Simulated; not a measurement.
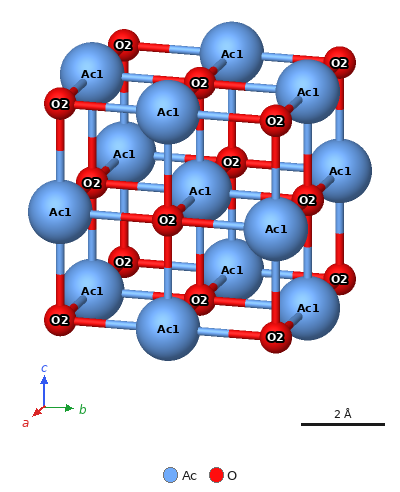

The structure (ball-and-stick view of the cell 4 times as large as that of the calculation, set on its symmetry axes, seen slightly off an axis; atoms are numbered from 1 in the order of the input).

**Run report: AcO, single-point calculation**

AcO (Fm-3m, 2 atoms in the cell), computed with DFT PBE, scalar-relativistic, plane waves, PAW, no spin polarisation.

The structure was built on a prototype by a generator; it need not be a known phase. It belongs to a series of runs on one base structure; here: volume 19.973 Å³/atom. Figures and captions count atoms from 1; the log counts them from 0 in places.

The input:
```yaml
crystal:
  lattice:
    - [0.0, 2.7132104879, 2.7132104879]
    - [2.7132104879, 0.0, 2.7132104879]
    - [2.7132104879, 2.7132104879, 0.0]
  atoms:
    - { symbol: Ac, position: [0.5, 0.5, 0.5] }
    - { symbol: O, position: [0.0, 0.0, 0.0] }
basis:
  ecutwfc: 600
  ecutrho_ratio: 5
kpoints:
  mp_grid: { grid: [6, 6, 6] }
hamiltonian:
  xc: pbe
scf:
  occupations: { method: gaussian, width: 0.05 }
output:
  forces: true
  stress: true
  eigenvalues: true
```

Command:
```bash
dft run input.yaml --threads 4 --pin off --max-ram 6144MiB --backend cpu --events-out ev --progress --plain --runs-dir out
```

What the program printed:
```
Engine: dft, aarch64-unknown-linux-gnu
Pseudopotentials: kind: paw
Pseudopotential: Ac, paw, valence charge 21, recommended cutoff 590 eV (normal), Ac.paw
Pseudopotential: O, paw, valence charge 6, recommended cutoff 420 eV (normal), O.paw
Functional definition: PBE
  parameter kappa = 0.804
  parameter beta = 0.06672455060314922
  exchange = pbe_x(kappa = kappa, mu = beta*pi^2/3)
  correlation = pbe_c(beta = beta)
Crystal: 2 atoms, lattice volume = 39.947 Å³
Basis set: ecut = 600 eV, 1363 PW (Γ), exchange–correlation on 72×72×72 points (8 copies of the dense FFT grid, shifted against one another)
Bands: 18, of which v1, the nominal top of the filled ones, is band 14 counted from 1 (13 counted from 0)
Symmetry: 48 space group operations
Space group: Fm-3m (ITA 225), of the structure as read, at distance tolerance 3.4e-5 Å
k-points: 16 of 216
Non-local potential: Ac, projectors of the file, l = 0: 3, l = 1: 3, l = 2: 3, l = 3: 3
Non-local potential: O, projectors of the file, l = 0: 2, l = 1: 2, l = 2: 1
PAW form: soft (Blöchl's): semilocal exchange-correlation on the pseudo side does not see the compensation charge
PAW one-centre angular grid: Ac, 590 points (default); XC on 64 Gauss nodes
PAW one-centre angular grid: O, 110 points (default); XC on 64 Gauss nodes
Initial density: superposition of atomic densities (chi_scale 0.1, normalization cell, long waves kept (reshape's long-wave potential 0.00 eV rms))
Initial wavefunctions: pseudopotential atomic-orbital guess
Functional: x = pbe(κ = 0.804, μ = 0.2195149727645171), c = pbe(β = 0.06672455060314922)
SCF iter   1: F=—  HF=-16606.029802 eV  |F-HF|=—  |Δ(HF+E_count)|=         —  Δρ=1.31e-1  dr2=6.89e0  ethr=3.10e-3  ⟨swp⟩=9.9  Hψ=2020  notcnv=0
preconditioner: auto → none  [insulator: Δε(μ)=0.186 eV  Ē_g=12.827 eV  σ=0.050 eV  W_gap=0.67  n_scr=14 (ndim 8)  ℏωp=22.8 eV  f_vac=0.000  D(μ)=1.14/eV (n_scr^D=8)  ε∞_Penn≈4.1]
SCF iter   2: F=—  HF=-16604.687413 eV  |F-HF|=—  |Δ(HF+E_count)|=    1.34e0  Δρ=1.49e-2  dr2=4.77e-2  ethr=3.10e-3  ⟨swp⟩=3.8  Hψ=684  notcnv=0  defer=6
SCF iter   3: F=—  HF=-16604.693935 eV  |F-HF|=—  |Δ(HF+E_count)|=   6.52e-3  Δρ=6.71e-3  dr2=8.24e-3  ethr=1.77e-4  ⟨swp⟩=2.7  Hψ=517  notcnv=0  defer=6
SCF iter   4: F=—  HF=-16604.700282 eV  |F-HF|=—  |Δ(HF+E_count)|=   6.35e-3  Δρ=6.03e-4  dr2=4.77e-5  ethr=3.05e-5  ⟨swp⟩=2.1  Hψ=470  notcnv=0  defer=6
SCF iter   5: F=—  HF=-16604.700336 eV  |F-HF|=—  |Δ(HF+E_count)|=   5.38e-5  Δρ=7.90e-5  dr2=1.72e-6  ethr=1.77e-7  ⟨swp⟩=2.1  Hψ=500  notcnv=0  defer=6
SCF iter   6: F=-16604.700336 eV  HF=-16604.700336 eV  |F-HF|=6.17e-8  |Δ(HF+E_count)|=   1.84e-7  Δρ=1.91e-5  dr2=4.20e-8  ethr=3.70e-10  ⟨swp⟩=11.1  Hψ=1879  notcnv=0
SCF 1 converged in 6 iterations: F = -16604.700336 eV  dr2 = 4.20e-8
  greatest PAW one-centre occupation: 0.994 electrons in one spin orbital (limit 2), on the Ac atom at site 0 (counted from 0), in its partial waves of l = 2
SCF converged after 6 iterations
Free energy (F): -16604.700336 eV
Harris-Foulkes:  -16604.700336 eV  (|F-HF|=6.17e-8)
Internal energy: -16604.698518 eV  (E = F + TS)
E sigma→0 (E₀):  -16604.699427 eV
Entropy (-TS):   -0.001818 eV (-0.909 meV/atom)
Fermi energy:    16.884465 eV
--- Per-component energies (eV) ---
  E_band       = -524.774213
  E_kinetic    = 573.273816
  E_local      = -3191.859649  (includes V_loc(G=0)·N_el)
  E_nonlocal   = 679.035392
  E_hartree    = 1102.989732
  E_xc         = -693.309642
  E_vxc        = -318.921481  (∫ρ·V_xc dr)
  E_paw        = -11808.767299  (= ΣΔE_a)
  E_vpaw       = -472.278348  (= ΣTr[D̂ρ^β])
  E_aug_tail   = 0.000757  (compensation charges beyond the density's cutoff)
  E_ewald      = -3266.061625
  E_smearing   = -0.001818  (= −TS)
  E_closure    = -0.000000  (closes the sum)
  Σ components = -16604.700336   (vs F -16604.700336, Δ=0.00e0)
--- Forces (eV/Å), atoms counted from 1 ---
  atom   1  Ac     0.00000000    -0.00000000    -0.00000000
  atom   2  O     -0.00000000     0.00000000     0.00000000
  max |Σ_I F_I| component: 1.19e-28 eV/Å
--- Stress (GPa, compression-positive) ---
       -3.247510      -0.000000       0.000000
       -0.000000      -3.247510      -0.000000
        0.000000       0.000000      -3.247510
  P = ⅓ Tr σ = -3.2475 GPa (-32.475 kbar)
--- Band table (eV; the first three rows and the last of 16) ---
  k-point 0: bands = ["-57.8415", "-57.8415", "-57.8304", "-57.8304", "-57.8304", "-18.8725", "-2.3291", "2.0913", "2.0913", "2.0913", "12.3001", "12.3001", "12.3001", "15.6626", "17.8645", "17.8645", "17.8645", "18.9108"]
  k-point 1: bands = ["-57.8415", "-57.8415", "-57.8303", "-57.8303", "-57.8303", "-18.8288", "-2.5715", "2.0509", "2.0509", "2.0562", "11.6364", "12.0007", "12.0007", "16.9395", "17.2999", "18.3028", "18.3028", "20.4732"]
  k-point 2: bands = ["-57.8415", "-57.8415", "-57.8302", "-57.8301", "-57.8301", "-18.7394", "-3.0381", "1.9721", "1.9721", "1.9875", "10.7915", "11.4859", "11.4859", "17.3062", "19.3922", "19.4312", "19.4312", "21.6071"]
  k-point 15: bands = ["-57.8416", "-57.8412", "-57.8303", "-57.8298", "-57.8296", "-18.6391", "-2.6533", "0.4620", "1.0204", "1.8754", "11.6266", "12.7407", "12.9968", "15.9717", "18.8357", "20.2877", "21.1822", "21.4277"]
```

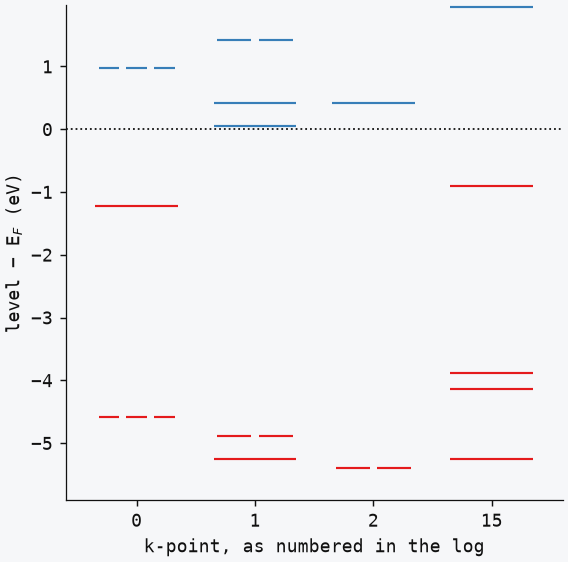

Kohn–Sham levels near the Fermi level (dotted) at the few k-points that the log prints; levels within 0.02 eV of each other stand side by side. The system is metallic on the full mesh.

Summary:

- outcome: converged
- space group (tolerance 0.01 Å): Fm-3m (225)
- electrons treated: 27
- free energy: −16604.7003 eV
- Fermi energy: 16.884 eV
- gap on the k-point mesh: none (metallic)
- pressure: −3.25 GPa
- largest force (length of the vector): under 0.001 eV/Å
- hardware: 4 threads of Arm Neoverse N1, 90 GiB of memory available, shared host
- wall time: 1.2 s (CPU time 3.5 s)
- peak memory: 0.37 GiB

Notes:

Spin–orbit coupling is left out, which matters for Ac. The cell holds an odd number of electrons but the run has no spin polarisation, so it comes out as a metal.
